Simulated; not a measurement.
## SrC2 (I4/mmm): from the cell to its phonons

Aim: the vibrations of SrC2 (I4/mmm), their spectra, and whether the structure is stable.

Method: DFT LDA, scalar-relativistic, plane waves, PAW.

**1. The starting structure**

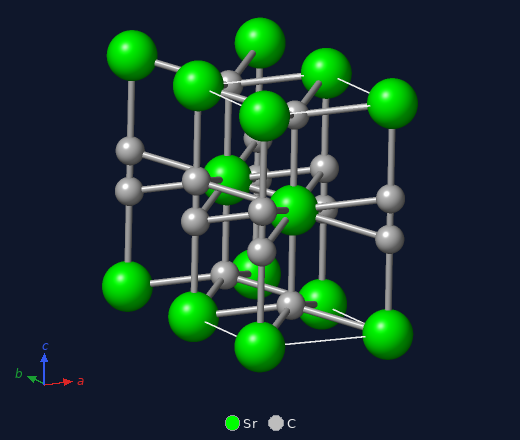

The cell as given, slightly off an axis (strontium green, carbon light grey). 1×2×1 cells are drawn. This picture shows the conventional cell, with its axes. Some periodic images of atoms are drawn too.

**2. Coarse relaxation**

The start is far from rest, so a relaxation with loose tolerances brings it close first.

The input, input.yaml:

```yaml
crystal:
  lattice:
    - [-2.05715, 2.05715, 3.383]
    - [2.05715, -2.05715, 3.383]
    - [2.05715, 2.05715, -3.383]
  atoms:
    - { symbol: Sr, position: [0.0, 0.0, 0.0] }
    - { symbol: C, position: [0.412, 0.412, 0.0] }
    - { symbol: C, position: [0.588, 0.588, 0.0] }
kpoints:
  mp_grid: { grid: [6, 6, 6] }
hamiltonian:
  xc: lda
scf:
  occupations: { method: gaussian, width: 0.1 }
output:
  forces: true
  stress: true
  eigenvalues: true
relax:
  adjacent_minimum: "off"
  f_tol: 0.05
  max_steps: 80
  cell: { stress_tol: 0.5 }
```

Command:

```
dft run input.yaml --threads 4 --pin off --max-ram 7168MiB --backend cpu --events-out ev --progress --plain --runs-dir out
```

Numbers of over 12 decimals in the logs are rounded to 6 here.

What it wrote:

```text
The last accepted step is kept in <dir> (removed where the run ends without a failure and the disk answers)
Engine: dft, aarch64-unknown-linux-gnu
Pseudopotentials: kind: paw
Pseudopotential: Sr, paw, valence charge 10, recommended cutoff 420 eV (normal), Sr.paw
Pseudopotential: C, paw, valence charge 4, recommended cutoff 420 eV (normal), C.paw
Functional definition: SPW92
  exchange = slater_x
[...]
F+E_penalty+E_count = -3929.94229581 eV   max|allowed force component| = 2.280e-3 eV/Å   (the final SCF, on the basis selected at the relaxed cell)
  cell:  # Å, volume = 53.3792 Å³
    - [-1.997766, 1.997766, 3.343665]
    - [1.997766, -1.997766, 3.343665]
    - [1.997766, 1.997766, -3.343665]
  atoms:
    - { symbol: Sr, position: [0, 0, 0] }
    - { symbol: C, position: [0.406410, 0.406410, 0] }
    - { symbol: C, position: [0.593590, 0.593590, 0] }
[key lines of the parts left out:]
SCF converged after 6 iterations
Free energy (F): -3929.942296 eV
Fermi energy:    5.716898 eV
P = ⅓ Tr σ = -0.1389 GPa (-1.389 kbar)
```

The job ended after 2.8 s (4 threads of Arm Neoverse V1, shared host; peak memory 0.31 GiB; 9.5 s of CPU time).

The steps of the relaxation:

| step | energy less that of the first step (eV) | largest force component (eV/Å) | pressure (GPa) | volume (Å³) |
| --- | --- | --- | --- | --- |
| 1 | 0.0000 | 6.0079 | 2.48 | 57.27 |
| 2 | -0.1691 | 0.3824 | 6.08 | 49.62 |
| 3 | -0.2297 | 0.4148 | 0.72 | 53.26 |
| 4 | -0.2314 | 0.0896 | 0.15 | 53.36 |
| 5 | -0.2315 | 0.0017 | -0.01 | 53.38 |
| 6* | -0.2273 | 0.0023 | -0.14 | 53.38 |

Relaxation steps marked * repeat the geometry before them on a plane-wave basis chosen anew for their cell, so energy and pressure can jump there.

Forces are held to the 16 operations that the run works with; a distortion that breaks them can't arise in this run.

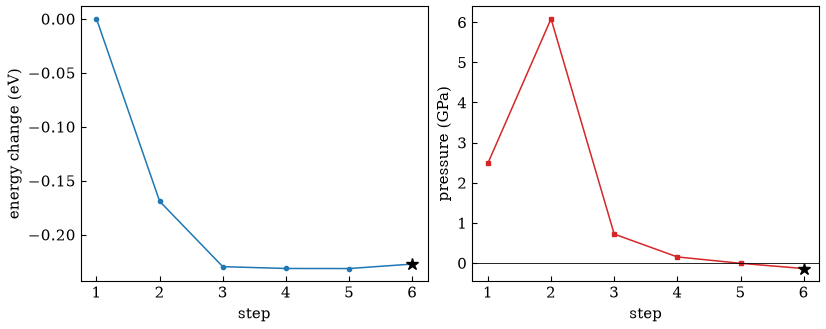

Energy and pressure along the relaxation. Stars mark steps on a basis chosen anew.

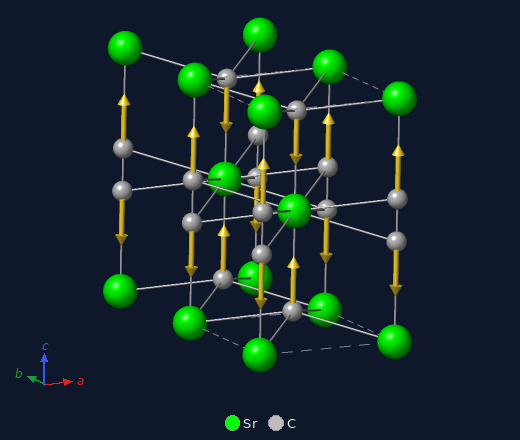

Displacements in the relaxation, exaggerated, measured against the changing cell; the longest in the cell stands for 0.04 Å. 1×2×1 conventional cells are drawn. Some periodic images of atoms are drawn too.

| conventional cell, symmetrised | before | after | change |
| --- | --- | --- | --- |
| a (Å) | 4.114 | 3.996 | -2.9 % |
| b (Å) | 4.114 | 3.996 | -2.9 % |
| c (Å) | 6.766 | 6.687 | -1.2 % |
| volume (Å³/atom) | 19.09 | 17.79 | -6.8 % |

The atoms that moved most (Å, as changes of fractional coordinates times the final cell):

| atom | dx | dy | dz | length |
| --- | --- | --- | --- | --- |
| C2 | 0.000 | 0.000 | -0.037 | 0.037 |
| C3 | 0.000 | 0.000 | 0.037 | 0.037 |

The relaxed structure:

```
Sr C
1.0
    -1.99777    1.99777    3.34367
     1.99777   -1.99777    3.34367
     1.99777    1.99777   -3.34367
Sr C
1 2
Cartesian
  0.0000 0.0000 0.0000
  0.0000 0.0000 2.7178
  0.0000 0.0000 3.9695
```

Numbers from this step:

```yaml
pressure: -0.1389 GPa
gap_on_the_k_mesh: 1.303 eV
volume_per_atom: 17.79 Å³
direct_gap_on_mesh: 2.169 eV
```

In this step the volume went from 19.09 to 17.79 Å³/atom.

**3. Relaxation**

The cell and atoms are relaxed, since residual forces and stress would shift the frequencies.

The input, input.yaml:

```yaml
crystal:
  lattice:
    - [-1.9977661671, 1.9977661671, 3.343665201]
    - [1.9977661671, -1.9977661671, 3.343665201]
    - [1.9977661671, 1.9977661671, -3.343665201]
  atoms:
    - { symbol: Sr, position: [0.0, 0.0, 0.0] }
    - { symbol: C, position: [0.4064097506, 0.4064097506, 0.0] }
    - { symbol: C, position: [0.5935902494, 0.5935902494, 0.0] }
kpoints:
  mp_grid: { grid: [10, 10, 10] }
hamiltonian:
  xc: lda
scf:
  occupations: { method: gaussian, width: 0.02 }
output:
  forces: true
  stress: true
  eigenvalues: true
  write_density: true
  write_potential: true
  elf: true
  volumetric_format: npy
relax:
  adjacent_minimum: "off"
  f_tol: 0.005
  max_steps: 80
  cell: { stress_tol: 0.05 }
```

What it wrote:

```text
[...]
Crystal: 3 atoms, lattice volume = 53.379 Å³
Basis set: ecut = 420 eV, 1039 PW (Γ)
Bands: 13, of which v1, the nominal top of the filled ones, is band 9 counted from 1 (8 counted from 0)
Symmetry: 16 space group operations
[...]
k-points: 102 of 1000
[...]
SCF iter   1: F=—  HF=-3929.949236 eV  |F-HF|=—  |Δ(HF+E_count)|=         —  Δρ=6.42e-3  dr2=1.91e-2  ethr=1.77e-3  ⟨swp⟩=7.9  Hψ=9815  notcnv=0
[...]
SCF iter   6: F=-3929.942376 eV  HF=-3929.942376 eV  |F-HF|=1.36e-9  |Δ(HF+E_count)|=   2.12e-8  Δρ=1.80e-6  dr2=1.80e-9  ethr=3.87e-10  ⟨swp⟩=8.1  Hψ=9463  notcnv=0
SCF 1 converged in 6 iterations: F = -3929.942376 eV  dr2 = 1.80e-9
[...]
relax step   1: F+E_penalty+E_count = -3929.94237607 eV  Δ(F+E_penalty+E_count) = +0.000e0 eV  max|allowed force component| = 2.446e-3 eV/Å  Δτ_max = 0.0000 Å  P = -0.139 GPa  Ω = 53.379 Å³  (6 SCF iters, dr2 threshold 1.00e-7 eV, accepted)
Crystal: 3 atoms, lattice volume = 53.059 Å³
[...]
SCF iter   6: F=-3929.942777 eV  HF=-3929.942777 eV  |F-HF|=4.09e-12  |Δ(HF+E_count)|=  6.05e-11  Δρ=1.37e-7  dr2=8.07e-12  ethr=1.21e-12  ⟨swp⟩=5.9  Hψ=7160  notcnv=0
SCF 2 converged in 6 iterations: F = -3929.942777 eV  dr2 = 8.07e-12
relax step   2: F+E_penalty+E_count = -3929.94277713 eV  Δ(F+E_penalty+E_count) = -4.011e-4 eV  max|allowed force component| = 2.001e-2 eV/Å  Δτ_max = 0.0009 Å  P = +0.201 GPa  Ω = 53.059 Å³  energy of the carried Pulay correction = +4.744e-4 eV  (6 SCF iters, rejected (line search))
Crystal: 3 atoms, lattice volume = 53.251 Å³
[...]
SCF iter   6: F=-3929.942625 eV  HF=-3929.942625 eV  |F-HF|=1.82e-12  |Δ(HF+E_count)|=  1.73e-11  Δρ=8.94e-8  dr2=3.65e-12  ethr=1.00e-12  ⟨swp⟩=7.1  Hψ=6358  notcnv=0
SCF 3 converged in 6 iterations: F = -3929.942625 eV  dr2 = 3.65e-12
relax step   3: F+E_penalty+E_count = -3929.94262515 eV  Δ(F+E_penalty+E_count) = -2.491e-4 eV  max|allowed force component| = 2.201e-3 eV/Å  Δτ_max = 0.0003 Å  P = -0.002 GPa  Ω = 53.251 Å³  energy of the carried Pulay correction = +1.900e-4 eV  (6 SCF iters, accepted)
[...]
SCF iter   1: F=—  HF=-3929.942413 eV  |F-HF|=—  |Δ(HF+E_count)|=         —  Δρ=1.08e-5  dr2=1.12e-8  ethr=2.13e-6  ⟨swp⟩=4.5  Hψ=13942  notcnv=0
eigensolver tolerance schedule: the retry pair's looser diagonalisation over-reported the residual by 34146.41 of it (diagonalisation noise at an unbounded share of the residual, at the tolerance the schedule requests for it); recorded, not acted on — ethr = c·dr2/N_el stays at c = 1.0e-1
[...]
SCF iter   2: F=—  HF=-3929.942412 eV  |F-HF|=—  |Δ(HF+E_count)|=   8.01e-7  Δρ=5.03e-6  dr2=2.21e-9  ethr=6.24e-11  ⟨swp⟩=3.9  Hψ=3448  notcnv=0
[...]
SCF iter   8: F=-3929.942412 eV  HF=-3929.942412 eV  |F-HF|=0.00e0  |Δ(HF+E_count)|=  1.82e-12  Δρ=1.18e-9  dr2=1.13e-15  ethr=1.00e-12  ⟨swp⟩=4.0  Hψ=4883  notcnv=0
SCF 4 converged in 8 iterations: F = -3929.942412 eV  dr2 = 1.13e-15
relax step   4: F+E_penalty+E_count = -3929.94241220 eV  Δ(F+E_penalty+E_count) = +2.129e-4 eV  max|allowed force component| = 1.990e-3 eV/Å  Δτ_max = 0.0000 Å  P = -0.007 GPa  Ω = 53.251 Å³  stress off target by 8.82e-3 GPa  SCF on the basis re-selected at this cell (its energy is not comparable with the rows above)  (8 SCF iters)
[...]
SCF converged after 8 iterations
Free energy (F): -3929.942412 eV
[...]
Internal energy: -3929.942412 eV  (E = F + TS)
E sigma→0 (E₀):  -3929.942412 eV
Fermi energy:    5.747795 eV
[...]
--- Forces (eV/Å), atoms counted from 1 ---
  atom   1  Sr    -0.00000000     0.00000000     0.00000000
  atom   2  C      0.00000000     0.00000000     0.00198984
  atom   3  C      0.00000000     0.00000000    -0.00198984
  max |Σ_I F_I| component: 1.53e-16 eV/Å
--- Stress (GPa, compression-positive) ---
       -0.008815      -0.000000       0.000000
       -0.000000      -0.008815      -0.000000
        0.000000      -0.000000      -0.004222
  P = ⅓ Tr σ = -0.0073 GPa (-0.073 kbar)
--- Band table (eV; the first three rows and the last of 102) ---
  k-point 0: bands = [... 5 lower, 2.7284, 2.9187, 4.2015, 4.2015, 8.4337, 8.4337, 9.5294, 10.6609]
  k-point 1: bands = [... 5 lower, 2.6839, 2.8262, 3.9790, 4.1339, 8.1426, 8.8459, 9.9255, 11.0267]
  k-point 2: bands = [... 5 lower, 2.5289, 2.6452, 3.8227, 4.0062, 7.5234, 9.9254, 10.9800, 11.5839]
  k-point 101: bands = [... 5 lower, 1.4835, 3.8231, 3.8231, 5.0770, 8.2323, 11.3451, 11.9899, 11.9899]
--- Relaxed structure (3 steps of the walk, 2 accepted, 1 SCFs on fresh bases) ---
[...]
cell:  # Å, volume = 53.2505 Å³
    - [-1.995811, 1.995811, 3.342144]
    - [1.995811, -1.995811, 3.342144]
    - [1.995811, 1.995811, -3.342144]
  atoms:
    - { symbol: Sr, position: [0, 0, 0] }
    - { symbol: C, position: [0.406371, 0.406371, 0] }
    - { symbol: C, position: [0.593629, 0.593629, 0] }
```

Run time: 5.2 s. Hardware: 4 threads; peak memory 0.38 GiB; 19 s of CPU time.

Little changed from the start: no atom moved by 0.005 Å and no cell edge by 0.1 %.

This step gave:

* pressure: -0.007284 GPa
* gap on the k-mesh: 1.270 eV
* volume per atom: 17.75 Å³
* direct gap on mesh: 2.162 eV

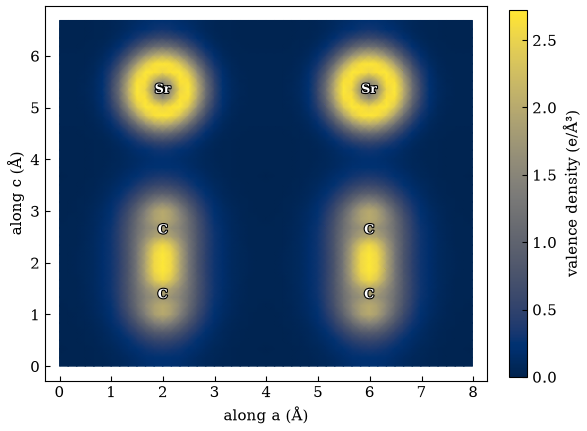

Valence density in the ac plane of the conventional cell at fractional y = 0.000, with atoms of Sr and C within 0.2 Å of it. It is the smooth field of the valence electrons, not physical close to the nuclei. The map starts off the cell's origin, so that atoms lie inside it.

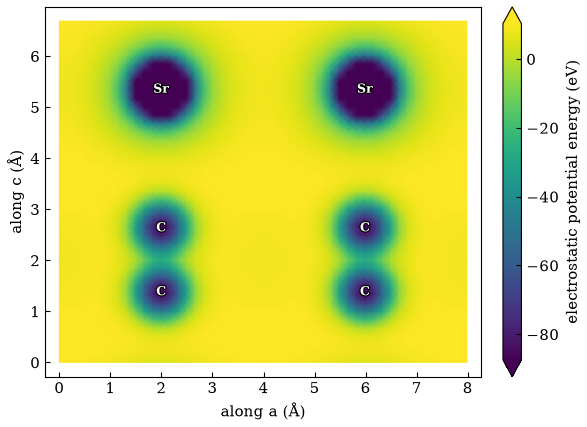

Electrostatic potential energy in the ac plane of the conventional cell at fractional y = 0.000, with atoms of Sr and C within 0.2 Å of it. With pseudopotentials it is smooth inside the atoms' cores, unlike the true potential. The map starts off the cell's origin, so that atoms lie inside it.

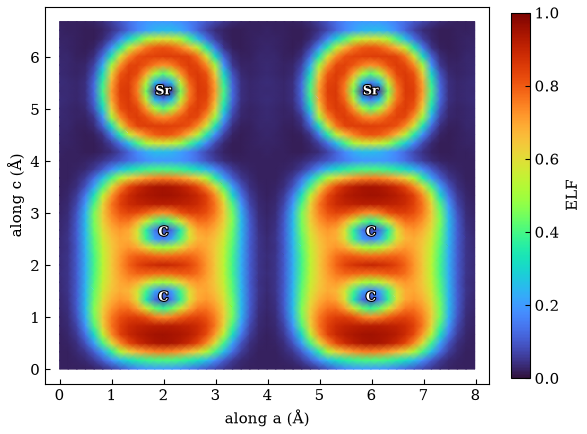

ELF in the ac plane of the conventional cell at fractional y = 0.000, with atoms of Sr and C within 0.2 Å of it. It is the smooth field of the valence electrons, not physical close to the nuclei. The map starts off the cell's origin, so that atoms lie inside it.

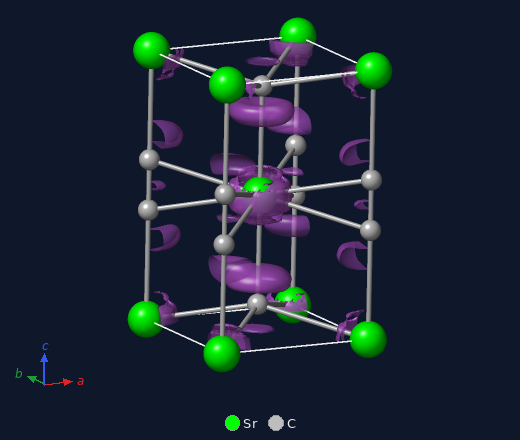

Surface of ELF = 0.85.

In this step the volume went from 17.79 to 17.75 Å³/atom.

**4. Tight relaxation**

Phonons need a cell at rest on their own settings, so the relaxation is repeated with tight tolerances on forces and stress, using the mesh and the filling of the phonon run that follows.

The input, input.yaml:

```yaml
crystal:
  lattice:
    - [-1.9958105548, 1.9958105548, 3.342144189]
    - [1.9958105548, -1.9958105548, 3.342144189]
    - [1.9958105548, 1.9958105548, -3.342144189]
  atoms:
    - { symbol: Sr, position: [0.0, 0.0, 0.0] }
    - { symbol: C, position: [0.4063705404, 0.4063705404, 0.0] }
    - { symbol: C, position: [0.5936294596, 0.5936294596, 0.0] }
kpoints:
  mp_grid: { grid: [12, 12, 12] }
hamiltonian:
  xc: lda
scf:
  occupations: { method: fixed }
output:
  forces: true
  stress: true
  eigenvalues: true
relax:
  adjacent_minimum: "off"
  f_tol: 0.001
  max_steps: 60
  cell: { stress_tol: 0.01 }
```

What it wrote:

```text
[...]
Crystal: 3 atoms, lattice volume = 53.251 Å³
Basis set: ecut = 420 eV, 1039 PW (Γ)
Bands: 13, of which v1, the nominal top of the filled ones, is band 9 counted from 1 (8 counted from 0)
Symmetry: 16 space group operations
[...]
k-points: 163 of 1728
[...]
--- Relaxed structure (3 steps of the walk, 2 accepted, 1 SCFs on fresh bases) ---
[...]
cell:  # Å, volume = 53.2453 Å³
    - [-1.995710, 1.995710, 3.342158]
    - [1.995710, -1.995710, 3.342158]
    - [1.995710, 1.995710, -3.342158]
  atoms:
    - { symbol: Sr, position: [0, 0, 0] }
    - { symbol: C, position: [0.406373, 0.406373, 0] }
    - { symbol: C, position: [0.593627, 0.593627, 0] }
[key lines of the parts left out:]
SCF converged after 7 iterations
Free energy (F): -3929.942418 eV
Fermi energy:    5.107370 eV
P = ⅓ Tr σ = -0.0003 GPa (-0.003 kbar)
```

Wall time 7.6 s (4 threads); peak memory 0.41 GiB; 27 s of CPU time.

Little changed from the start: no atom moved by 0.005 Å and no cell edge by 0.1 %.

This step gave:

* pressure: -2.51e-4 GPa
* gap on the k-mesh: 1.276 eV

The largest force component left is 0.0040 meV/Å and the pressure is 0.000 GPa, within the tolerances set. The cell now holds 17.75 Å³/atom.

(Continued in part 2 of 3.)

[Logs are printed without paths, hosts, clocks, repeated set-up lines and the standing remarks that a program may print on its own settings, such as how far it seeks lower states.]

[Hosts, paths, dates, database ids (printed as entryN), source tags and the programs' standing remarks are cut or masked in the printed files.]
